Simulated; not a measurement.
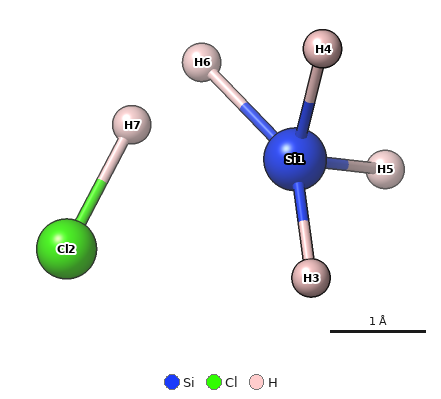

Figure 1. The input geometry (ball-and-stick view, seen at a tilt; atoms are numbered from 1 in the order of the input).

# Molecular dynamics of SiH5Cl (part 1 of 3)

System: SiH5Cl.
Method: RKS PBE-D4/def2-SVP.

It belongs to a series of runs on one base structure; here: dynamics from the highest image of the converged band. Figures and captions count atoms from 1; the log counts them from 0 in places.

### The input
```yaml
crystal:
  periodic: [false, false, false]
  atoms:
    - { symbol: Si, position_ang: [-0.19672, 0.0, -0.066548] }
    - { symbol: Cl, position_ang: [-0.054388, 0.0, 2.52021] }
    - { symbol: H, position_ang: [1.298018, 0.0, 0.091512] }
    - { symbol: H, position_ang: [-0.560517, 1.257901, -0.804431] }
    - { symbol: H, position_ang: [-0.560517, -1.257901, -0.804431] }
    - { symbol: H, position_ang: [-1.748525, 0.0, 0.630302] }
    - { symbol: H, position_ang: [-1.284049, 0.0, 1.516084] }
basis:
  gaussian: { orbitals: def2-SVP }
hamiltonian:
  xc: pbe
  dispersion: d4
md:
  timestep: 0.5
  n_steps: 200
  ensemble: nve
  temperature: 100.0
  initial_velocities: maxwell_boltzmann
  seed: 9607
```

Hardware: 1 thread of Arm Neoverse V1, 24 GiB of memory available, shared host.

Run as:
```bash
dft run input.yaml --threads 1 --pin off --max-ram 2048MiB --backend cpu --events-out ev --progress --plain --runs-dir out
```

### What the program printed
```
Engine: dft, aarch64-unknown-linux-gnu
Functional definition: PBE
  parameter kappa = 0.804
  parameter beta = 0.06672455060314922
  exchange = pbe_x(kappa = kappa, mu = beta*pi^2/3)
  correlation = pbe_c(beta = beta)
681 factors; their error is unknown
mean field evaluation 1: about -20463.1298 eV, gradient 1.3e1 eV
mean field evaluation 2: about -20463.6215 eV, gradient 6.3e0 eV
mean field evaluation 4: about -20463.7352 eV, gradient 8.7e-1 eV
mean field evaluation 8: about -20463.6881 eV, gradient 2.2e-2 eV
mean field -20463.68810884 eV, -752.0266672137 hartree, gradient 1.5e-5 eV, S^2 0.000000; 0 other end points of the search recorded, 0 dependent functions left out
the calculation of the forces begins
reference -20463.68813738 eV, -752.0266682625 hartree; 18, 18 occupied and 43, 43 virtual orbitals, 681 factors
md step     0: t =     0.00 fs  T =   100.0 K  F+E_penalty+E_count = -20463.79704887 eV  E_kin = 0.064630 eV  conserved = -20463.73241887 eV  (25 SCF iters)
these checks for a lower state are left out or cut short: starts, cluster_reference, orbital_swaps, neighbouring_geometries, increment
681 factors; their error is unknown
mean field evaluation 16: about -20463.7361 eV, gradient 4.9e-1 eV
mean field -20463.68711216 eV, -752.0266305864 hartree, gradient 9.3e-6 eV, S^2 0.000000; 0 other end points of the search recorded, 0 dependent functions left out
the calculation of the forces begins
reference -20463.68714072 eV, -752.0266316360 hartree; 18, 18 occupied and 43, 43 virtual orbitals, 681 factors
md step     1: t =     0.50 fs  T =    98.4 K  F+E_penalty+E_count = -20463.79601465 eV  E_kin = 0.063606 eV  conserved = -20463.73240824 eV  (29 SCF iters)
[... from here on the SCF iterations and repeated set-up lines of each step are left out, up to the last step ...]
md step     2: t =     1.00 fs  T =    93.8 K  F+E_penalty+E_count = -20463.79302425 eV  E_kin = 0.060644 eV  conserved = -20463.73237988 eV  (28 SCF iters)
md step     3: t =     1.50 fs  T =    86.9 K  F+E_penalty+E_count = -20463.78852116 eV  E_kin = 0.056181 eV  conserved = -20463.73234014 eV  (28 SCF iters)
md step     4: t =     2.00 fs  T =    78.7 K  F+E_penalty+E_count = -20463.78313284 eV  E_kin = 0.050838 eV  conserved = -20463.73229530 eV  (29 SCF iters)
md step     5: t =     2.50 fs  T =    70.1 K  F+E_penalty+E_count = -20463.77757184 eV  E_kin = 0.045320 eV  conserved = -20463.73225174 eV  (28 SCF iters)
md step     6: t =     3.00 fs  T =    62.4 K  F+E_penalty+E_count = -20463.77253409 eV  E_kin = 0.040319 eV  conserved = -20463.73221511 eV  (28 SCF iters)
md step     7: t =     3.50 fs  T =    56.3 K  F+E_penalty+E_count = -20463.76860821 eV  E_kin = 0.036419 eV  conserved = -20463.73218951 eV  (28 SCF iters)
md step     8: t =     4.00 fs  T =    52.7 K  F+E_penalty+E_count = -20463.76620672 eV  E_kin = 0.034029 eV  conserved = -20463.73217801 eV  (27 SCF iters)
md step     9: t =     4.50 fs  T =    51.6 K  F+E_penalty+E_count = -20463.76552197 eV  E_kin = 0.033341 eV  conserved = -20463.73218115 eV  (28 SCF iters)
md step    10: t =     5.00 fs  T =    53.1 K  F+E_penalty+E_count = -20463.76651462 eV  E_kin = 0.034316 eV  conserved = -20463.73219821 eV  (28 SCF iters)
md step    11: t =     5.50 fs  T =    56.8 K  F+E_penalty+E_count = -20463.76892924 eV  E_kin = 0.036704 eV  conserved = -20463.73222572 eV  (28 SCF iters)
md step    12: t =     6.00 fs  T =    62.0 K  F+E_penalty+E_count = -20463.77234130 eV  E_kin = 0.040081 eV  conserved = -20463.73225982 eV  (28 SCF iters)
md step    13: t =     6.50 fs  T =    68.0 K  F+E_penalty+E_count = -20463.77622405 eV  E_kin = 0.043929 eV  conserved = -20463.73229531 eV  (28 SCF iters)
md step    14: t =     7.00 fs  T =    73.8 K  F+E_penalty+E_count = -20463.78003329 eV  E_kin = 0.047707 eV  conserved = -20463.73232626 eV  (27 SCF iters)
md step    15: t =     7.50 fs  T =    78.8 K  F+E_penalty+E_count = -20463.78330041 eV  E_kin = 0.050953 eV  conserved = -20463.73234717 eV  (27 SCF iters)
md step    16: t =     8.00 fs  T =    82.6 K  F+E_penalty+E_count = -20463.78572018 eV  E_kin = 0.053367 eV  conserved = -20463.73235269 eV  (28 SCF iters)
md step    17: t =     8.50 fs  T =    84.9 K  F+E_penalty+E_count = -20463.78722604 eV  E_kin = 0.054885 eV  conserved = -20463.73234136 eV  (24 SCF iters)
md step    18: t =     9.00 fs  T =    86.2 K  F+E_penalty+E_count = -20463.78802758 eV  E_kin = 0.055715 eV  conserved = -20463.73231277 eV  (28 SCF iters)
md step    19: t =     9.50 fs  T =    87.2 K  F+E_penalty+E_count = -20463.78860915 eV  E_kin = 0.056339 eV  conserved = -20463.73226988 eV  (28 SCF iters)
md step    20: t =    10.00 fs  T =    88.9 K  F+E_penalty+E_count = -20463.78967597 eV  E_kin = 0.057457 eV  conserved = -20463.73221934 eV  (28 SCF iters)
md step    21: t =    10.50 fs  T =    92.6 K  F+E_penalty+E_count = -20463.79204954 eV  E_kin = 0.059880 eV  conserved = -20463.73216994 eV  (27 SCF iters)
md step    22: t =    11.00 fs  T =    99.6 K  F+E_penalty+E_count = -20463.79652891 eV  E_kin = 0.064398 eV  conserved = -20463.73213114 eV  (28 SCF iters)
md step    23: t =    11.50 fs  T =   110.8 K  F+E_penalty+E_count = -20463.80374287 eV  E_kin = 0.071632 eV  conserved = -20463.73211091 eV  (26 SCF iters)
md step    24: t =    12.00 fs  T =   126.7 K  F+E_penalty+E_count = -20463.81402606 eV  E_kin = 0.081912 eV  conserved = -20463.73211371 eV  (25 SCF iters)
md step    25: t =    12.50 fs  T =   147.3 K  F+E_penalty+E_count = -20463.82734925 eV  E_kin = 0.095210 eV  conserved = -20463.73213947 eV  (26 SCF iters)
md step    26: t =    13.00 fs  T =   172.0 K  F+E_penalty+E_count = -20463.84332171 eV  E_kin = 0.111138 eV  conserved = -20463.73218325 eV  (26 SCF iters)
md step    27: t =    13.50 fs  T =   199.6 K  F+E_penalty+E_count = -20463.86126645 eV  E_kin = 0.129029 eV  conserved = -20463.73223700 eV  (26 SCF iters)
md step    28: t =    14.00 fs  T =   229.1 K  F+E_penalty+E_count = -20463.88034800 eV  E_kin = 0.148057 eV  conserved = -20463.73229098 eV  (26 SCF iters)
md step    29: t =    14.50 fs  T =   259.0 K  F+E_penalty+E_count = -20463.89972377 eV  E_kin = 0.167388 eV  conserved = -20463.73233627 eV  (26 SCF iters)
md step    30: t =    15.00 fs  T =   288.3 K  F+E_penalty+E_count = -20463.91868427 eV  E_kin = 0.186318 eV  conserved = -20463.73236635 eV  (26 SCF iters)
md step    31: t =    15.50 fs  T =   316.2 K  F+E_penalty+E_count = -20463.93675658 eV  E_kin = 0.204378 eV  conserved = -20463.73237866 eV  (26 SCF iters)
md step    32: t =    16.00 fs  T =   342.5 K  F+E_penalty+E_count = -20463.95375409 eV  E_kin = 0.221381 eV  conserved = -20463.73237306 eV  (26 SCF iters)
md step    33: t =    16.50 fs  T =   367.4 K  F+E_penalty+E_count = -20463.96977494 eV  E_kin = 0.237423 eV  conserved = -20463.73235156 eV  (26 SCF iters)
md step    34: t =    17.00 fs  T =   391.2 K  F+E_penalty+E_count = -20463.98515876 eV  E_kin = 0.252838 eV  conserved = -20463.73232044 eV  (26 SCF iters)
md step    35: t =    17.50 fs  T =   414.9 K  F+E_penalty+E_count = -20464.00040637 eV  E_kin = 0.268121 eV  conserved = -20463.73228523 eV  (25 SCF iters, 3 dispersion substeps)
md step    36: t =    18.00 fs  T =   439.2 K  F+E_penalty+E_count = -20464.01609018 eV  E_kin = 0.283839 eV  conserved = -20463.73225111 eV  (23 SCF iters, 3 dispersion substeps)
md step    37: t =    18.50 fs  T =   465.0 K  F+E_penalty+E_count = -20464.03276411 eV  E_kin = 0.300541 eV  conserved = -20463.73222354 eV  (25 SCF iters, 3 dispersion substeps)
md step    38: t =    19.00 fs  T =   493.1 K  F+E_penalty+E_count = -20464.05088085 eV  E_kin = 0.318674 eV  conserved = -20463.73220636 eV  (25 SCF iters, 3 dispersion substeps)
md step    39: t =    19.50 fs  T =   523.8 K  F+E_penalty+E_count = -20464.07072862 eV  E_kin = 0.338526 eV  conserved = -20463.73220216 eV  (25 SCF iters, 3 dispersion substeps)
md step    40: t =    20.00 fs  T =   557.3 K  F+E_penalty+E_count = -20464.09238932 eV  E_kin = 0.360177 eV  conserved = -20463.73221196 eV  (25 SCF iters, 3 dispersion substeps)
md step    41: t =    20.50 fs  T =   593.4 K  F+E_penalty+E_count = -20464.11572133 eV  E_kin = 0.383486 eV  conserved = -20463.73223522 eV  (25 SCF iters, 3 dispersion substeps)
md step    42: t =    21.00 fs  T =   631.4 K  F+E_penalty+E_count = -20464.14036800 eV  E_kin = 0.408098 eV  conserved = -20463.73227012 eV  (25 SCF iters, 3 dispersion substeps)
md step    43: t =    21.50 fs  T =   670.7 K  F+E_penalty+E_count = -20464.16579021 eV  E_kin = 0.433478 eV  conserved = -20463.73231262 eV  (25 SCF iters, 3 dispersion substeps)
md step    44: t =    22.00 fs  T =   710.1 K  F+E_penalty+E_count = -20464.19132593 eV  E_kin = 0.458967 eV  conserved = -20463.73235853 eV  (25 SCF iters, 3 dispersion substeps)
md step    45: t =    22.50 fs  T =   748.7 K  F+E_penalty+E_count = -20464.21626605 eV  E_kin = 0.483865 eV  conserved = -20463.73240094 eV  (25 SCF iters, 3 dispersion substeps)
md step    46: t =    23.00 fs  T =   785.3 K  F+E_penalty+E_count = -20464.23995103 eV  E_kin = 0.507517 eV  conserved = -20463.73243354 eV  (25 SCF iters, 3 dispersion substeps)
md step    47: t =    23.50 fs  T =   819.2 K  F+E_penalty+E_count = -20464.26187050 eV  E_kin = 0.529419 eV  conserved = -20463.73245150 eV  (24 SCF iters, 3 dispersion substeps)
md step    48: t =    24.00 fs  T =   849.9 K  F+E_penalty+E_count = -20464.28175137 eV  E_kin = 0.549302 eV  conserved = -20463.73244973 eV  (24 SCF iters, 3 dispersion substeps)
md step    49: t =    24.50 fs  T =   877.6 K  F+E_penalty+E_count = -20464.29962578 eV  E_kin = 0.567198 eV  conserved = -20463.73242764 eV  (24 SCF iters, 3 dispersion substeps)
md step    50: t =    25.00 fs  T =   902.8 K  F+E_penalty+E_count = -20464.31584770 eV  E_kin = 0.583461 eV  conserved = -20463.73238713 eV  (24 SCF iters, 3 dispersion substeps)
md step    51: t =    25.50 fs  T =   926.4 K  F+E_penalty+E_count = -20464.33105468 eV  E_kin = 0.598720 eV  conserved = -20463.73233434 eV  (24 SCF iters, 3 dispersion substeps)
md step    52: t =    26.00 fs  T =   949.7 K  F+E_penalty+E_count = -20464.34606731 eV  E_kin = 0.613787 eV  conserved = -20463.73227995 eV  (24 SCF iters, 3 dispersion substeps)
md step    53: t =    26.50 fs  T =   974.0 K  F+E_penalty+E_count = -20464.36173549 eV  E_kin = 0.629501 eV  conserved = -20463.73223450 eV  (24 SCF iters, 3 dispersion substeps)
md step    54: t =    27.00 fs  T =  1000.4 K  F+E_penalty+E_count = -20464.37877026 eV  E_kin = 0.646563 eV  conserved = -20463.73220770 eV  (24 SCF iters, 3 dispersion substeps)
md step    55: t =    27.50 fs  T =  1029.5 K  F+E_penalty+E_count = -20464.39759446 eV  E_kin = 0.665389 eV  conserved = -20463.73220527 eV  (23 SCF iters, 3 dispersion substeps)
md step    56: t =    28.00 fs  T =  1061.5 K  F+E_penalty+E_count = -20464.41825520 eV  E_kin = 0.686028 eV  conserved = -20463.73222734 eV  (24 SCF iters, 3 dispersion substeps)
md step    57: t =    28.50 fs  T =  1095.7 K  F+E_penalty+E_count = -20464.44042226 eV  E_kin = 0.708154 eV  conserved = -20463.73226838 eV  (24 SCF iters, 3 dispersion substeps)
md step    58: t =    29.00 fs  T =  1131.3 K  F+E_penalty+E_count = -20464.46347371 eV  E_kin = 0.731155 eV  conserved = -20463.73231868 eV  (24 SCF iters, 3 dispersion substeps)
md step    59: t =    29.50 fs  T =  1167.1 K  F+E_penalty+E_count = -20464.48664491 eV  E_kin = 0.754278 eV  conserved = -20463.73236708 eV  (24 SCF iters, 3 dispersion substeps)
md step    60: t =    30.00 fs  T =  1201.9 K  F+E_penalty+E_count = -20464.50920118 eV  E_kin = 0.776797 eV  conserved = -20463.73240369 eV  (24 SCF iters, 3 dispersion substeps)
md step    61: t =    30.50 fs  T =  1235.0 K  F+E_penalty+E_count = -20464.53059148 eV  E_kin = 0.798170 eV  conserved = -20463.73242185 eV  (24 SCF iters, 3 dispersion substeps)
md step    62: t =    31.00 fs  T =  1265.9 K  F+E_penalty+E_count = -20464.55055143 eV  E_kin = 0.818132 eV  conserved = -20463.73241977 eV  (24 SCF iters, 3 dispersion substeps)
md step    63: t =    31.50 fs  T =  1294.7 K  F+E_penalty+E_count = -20464.56913628 eV  E_kin = 0.836738 eV  conserved = -20463.73239827 eV  (24 SCF iters, 3 dispersion substeps)
md step    64: t =    32.00 fs  T =  1321.9 K  F+E_penalty+E_count = -20464.58669446 eV  E_kin = 0.854331 eV  conserved = -20463.73236368 eV  (24 SCF iters, 3 dispersion substeps)
md step    65: t =    32.50 fs  T =  1348.4 K  F+E_penalty+E_count = -20464.60378263 eV  E_kin = 0.871460 eV  conserved = -20463.73232257 eV  (24 SCF iters, 3 dispersion substeps)
md step    66: t =    33.00 fs  T =  1375.2 K  F+E_penalty+E_count = -20464.62105807 eV  E_kin = 0.888775 eV  conserved = -20463.73228285 eV  (25 SCF iters, 3 dispersion substeps)
md step    67: t =    33.50 fs  T =  1403.2 K  F+E_penalty+E_count = -20464.63915907 eV  E_kin = 0.906909 eV  conserved = -20463.73225006 eV  (25 SCF iters, 3 dispersion substeps)
md step    68: t =    34.00 fs  T =  1433.3 K  F+E_penalty+E_count = -20464.65860232 eV  E_kin = 0.926373 eV  conserved = -20463.73222975 eV  (25 SCF iters, 3 dispersion substeps)
md step    69: t =    34.50 fs  T =  1466.0 K  F+E_penalty+E_count = -20464.67970021 eV  E_kin = 0.947476 eV  conserved = -20463.73222457 eV  (25 SCF iters, 3 dispersion substeps)
md step    70: t =    35.00 fs  T =  1501.3 K  F+E_penalty+E_count = -20464.70251582 eV  E_kin = 0.970280 eV  conserved = -20463.73223549 eV  (24 SCF iters, 3 dispersion substeps)
md step    71: t =    35.50 fs  T =  1538.9 K  F+E_penalty+E_count = -20464.72685217 eV  E_kin = 0.994591 eV  conserved = -20463.73226096 eV  (24 SCF iters, 3 dispersion substeps)
md step    72: t =    36.00 fs  T =  1578.2 K  F+E_penalty+E_count = -20464.75227676 eV  E_kin = 1.019979 eV  conserved = -20463.73229771 eV  (24 SCF iters, 3 dispersion substeps)
md step    73: t =    36.50 fs  T =  1618.2 K  F+E_penalty+E_count = -20464.77817343 eV  E_kin = 1.045832 eV  conserved = -20463.73234117 eV  (24 SCF iters, 3 dispersion substeps)
md step    74: t =    37.00 fs  T =  1657.8 K  F+E_penalty+E_count = -20464.80381641 eV  E_kin = 1.071430 eV  conserved = -20463.73238641 eV  (22 SCF iters, 3 dispersion substeps)
md step    75: t =    37.50 fs  T =  1695.9 K  F+E_penalty+E_count = -20464.82845845 eV  E_kin = 1.096031 eV  conserved = -20463.73242710 eV  (24 SCF iters, 3 dispersion substeps)
md step    76: t =    38.00 fs  T =  1731.4 K  F+E_penalty+E_count = -20464.85142928 eV  E_kin = 1.118972 eV  conserved = -20463.73245748 eV  (24 SCF iters, 3 dispersion substeps)
md step    77: t =    38.50 fs  T =  1763.5 K  F+E_penalty+E_count = -20464.87222768 eV  E_kin = 1.139754 eV  conserved = -20463.73247343 eV  (24 SCF iters, 3 dispersion substeps)
md step    78: t =    39.00 fs  T =  1791.9 K  F+E_penalty+E_count = -20464.89059119 eV  E_kin = 1.158119 eV  conserved = -20463.73247184 eV  (24 SCF iters, 3 dispersion substeps)
md step    79: t =    39.50 fs  T =  1816.6 K  F+E_penalty+E_count = -20464.90653529 eV  E_kin = 1.174082 eV  conserved = -20463.73245284 eV  (24 SCF iters, 3 dispersion substeps)
md step    80: t =    40.00 fs  T =  1838.0 K  F+E_penalty+E_count = -20464.92034943 eV  E_kin = 1.187929 eV  conserved = -20463.73242041 eV  (24 SCF iters, 3 dispersion substeps)
md step    81: t =    40.50 fs  T =  1857.0 K  F+E_penalty+E_count = -20464.93254539 eV  E_kin = 1.200166 eV  conserved = -20463.73237980 eV  (24 SCF iters, 3 dispersion substeps)
md step    82: t =    41.00 fs  T =  1874.4 K  F+E_penalty+E_count = -20464.94376777 eV  E_kin = 1.211429 eV  conserved = -20463.73233856 eV  (24 SCF iters, 3 dispersion substeps)
md step    83: t =    41.50 fs  T =  1891.3 K  F+E_penalty+E_count = -20464.95467315 eV  E_kin = 1.222368 eV  conserved = -20463.73230468 eV  (24 SCF iters, 3 dispersion substeps)
md step    84: t =    42.00 fs  T =  1908.6 K  F+E_penalty+E_count = -20464.96580335 eV  E_kin = 1.233519 eV  conserved = -20463.73228483 eV  (24 SCF iters, 3 dispersion substeps)
md step    85: t =    42.50 fs  T =  1926.7 K  F+E_penalty+E_count = -20464.97748088 eV  E_kin = 1.245198 eV  conserved = -20463.73228253 eV  (24 SCF iters, 3 dispersion substeps)
md step    86: t =    43.00 fs  T =  1945.6 K  F+E_penalty+E_count = -20464.98975233 eV  E_kin = 1.257455 eV  conserved = -20463.73229750 eV  (24 SCF iters, 3 dispersion substeps)
md step    87: t =    43.50 fs  T =  1965.1 K  F+E_penalty+E_count = -20465.00239148 eV  E_kin = 1.270066 eV  conserved = -20463.73232579 eV  (24 SCF iters, 3 dispersion substeps)
md step    88: t =    44.00 fs  T =  1984.5 K  F+E_penalty+E_count = -20465.01495920 eV  E_kin = 1.282598 eV  conserved = -20463.73236081 eV  (24 SCF iters, 3 dispersion substeps)
md step    89: t =    44.50 fs  T =  2003.0 K  F+E_penalty+E_count = -20465.02690348 eV  E_kin = 1.294508 eV  conserved = -20463.73239519 eV  (24 SCF iters, 3 dispersion substeps)
md step    90: t =    45.00 fs  T =  2019.6 K  F+E_penalty+E_count = -20465.03767479 eV  E_kin = 1.305253 eV  conserved = -20463.73242209 eV  (24 SCF iters, 3 dispersion substeps)
md step    91: t =    45.50 fs  T =  2033.7 K  F+E_penalty+E_count = -20465.04683366 eV  E_kin = 1.314397 eV  conserved = -20463.73243643 eV  (24 SCF iters, 3 dispersion substeps)
md step    92: t =    46.00 fs  T =  2045.0 K  F+E_penalty+E_count = -20465.05413161 eV  E_kin = 1.321696 eV  conserved = -20463.73243563 eV  (24 SCF iters, 3 dispersion substeps)
md step    93: t =    46.50 fs  T =  2053.4 K  F+E_penalty+E_count = -20465.05955421 eV  E_kin = 1.327135 eV  conserved = -20463.73241949 eV  (21 SCF iters, 3 dispersion substeps)
md step    94: t =    47.00 fs  T =  2059.3 K  F+E_penalty+E_count = -20465.06332537 eV  E_kin = 1.330935 eV  conserved = -20463.73239078 eV  (24 SCF iters, 3 dispersion substeps)
md step    95: t =    47.50 fs  T =  2063.3 K  F+E_penalty+E_count = -20465.06587234 eV  E_kin = 1.333520 eV  conserved = -20463.73235262 eV  (24 SCF iters, 3 dispersion substeps)
md step    96: t =    48.00 fs  T =  2066.3 K  F+E_penalty+E_count = -20465.06776685 eV  E_kin = 1.335456 eV  conserved = -20463.73231052 eV  (24 SCF iters, 3 dispersion substeps)
md step    97: t =    48.50 fs  T =  2069.3 K  F+E_penalty+E_count = -20465.06964349 eV  E_kin = 1.337373 eV  conserved = -20463.73227018 eV  (24 SCF iters, 3 dispersion substeps)
md step    98: t =    49.00 fs  T =  2073.1 K  F+E_penalty+E_count = -20465.07211121 eV  E_kin = 1.339874 eV  conserved = -20463.73223709 eV  (24 SCF iters, 3 dispersion substeps)
md step    99: t =    49.50 fs  T =  2078.7 K  F+E_penalty+E_count = -20465.07566672 eV  E_kin = 1.343451 eV  conserved = -20463.73221604 eV  (24 SCF iters, 3 dispersion substeps)
md step   100: t =    50.00 fs  T =  2086.4 K  F+E_penalty+E_count = -20465.08062045 eV  E_kin = 1.348410 eV  conserved = -20463.73221025 eV  (24 SCF iters, 3 dispersion substeps)
md step   101: t =    50.50 fs  T =  2096.3 K  F+E_penalty+E_count = -20465.08704661 eV  E_kin = 1.354826 eV  conserved = -20463.73222098 eV  (24 SCF iters, 3 dispersion substeps)
md step   102: t =    51.00 fs  T =  2108.2 K  F+E_penalty+E_count = -20465.09476584 eV  E_kin = 1.362519 eV  conserved = -20463.73224692 eV  (24 SCF iters, 3 dispersion substeps)
md step   103: t =    51.50 fs  T =  2121.4 K  F+E_penalty+E_count = -20465.10336686 eV  E_kin = 1.371082 eV  conserved = -20463.73228485 eV  (24 SCF iters, 3 dispersion substeps)
md step   104: t =    52.00 fs  T =  2135.1 K  F+E_penalty+E_count = -20465.11226330 eV  E_kin = 1.379935 eV  conserved = -20463.73232828 eV  (24 SCF iters, 3 dispersion substeps)
md step   105: t =    52.50 fs  T =  2148.3 K  F+E_penalty+E_count = -20465.12078517 eV  E_kin = 1.388414 eV  conserved = -20463.73237092 eV  (24 SCF iters, 3 dispersion substeps)
md step   106: t =    53.00 fs  T =  2159.8 K  F+E_penalty+E_count = -20465.12828303 eV  E_kin = 1.395878 eV  conserved = -20463.73240525 eV  (24 SCF iters, 3 dispersion substeps)
```

Time and hardware: the PBE-D4/def2-SVP dynamics run behind this (7 atoms in its input) needed 3.7 min (wall time) on one thread of Arm Neoverse V1. The machine was shared with other jobs. The program was a development build.
